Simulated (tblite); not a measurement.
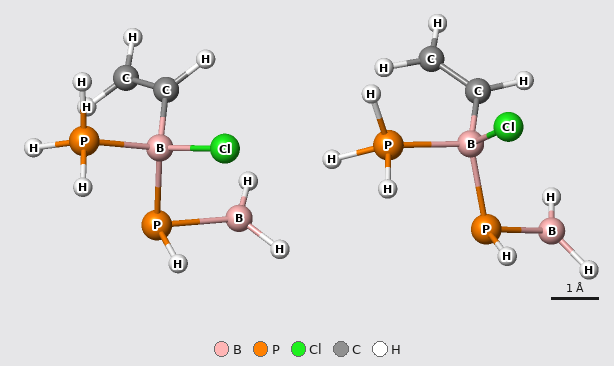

Two geometries of C2H9B2ClP2, drawn at one scale. One is the start of a relaxation, the other its converged end. Style: ball-and-stick. Shown from a free direction.

Level of theory: GFN2-xTB geometry optimisation, gas phase in tblite. 

Which of the two is the end point?

Answer. The right one is the relaxed one. Over 134 geometry steps the energy falls by 64.6 kJ/mol. The atom that moves furthest after the best rigid fit is an H atom (1.15 Å). Largest moves by element: H 1.15 Å, Cl 0.76 Å, P 0.59 Å, C 0.48 Å, B 0.30 Å. Among the contacts that change: Cl–P 3.054 → 2.748 Å, B–P 1.951 → 1.819 Å, H–P 1.456 → 1.382 Å, B–P 1.913 → 1.959 Å. Among the angles between lasting bonds that change: B–P–H 110.2° → 128.1°, P–B–Cl 108.0° → 91.7°, B–P–B 96.7° → 110.1°. Among other motions, groups turn about B–C by about 55°. The run took 1.9 s on 1 thread of Arm Neoverse N1 (shared host).
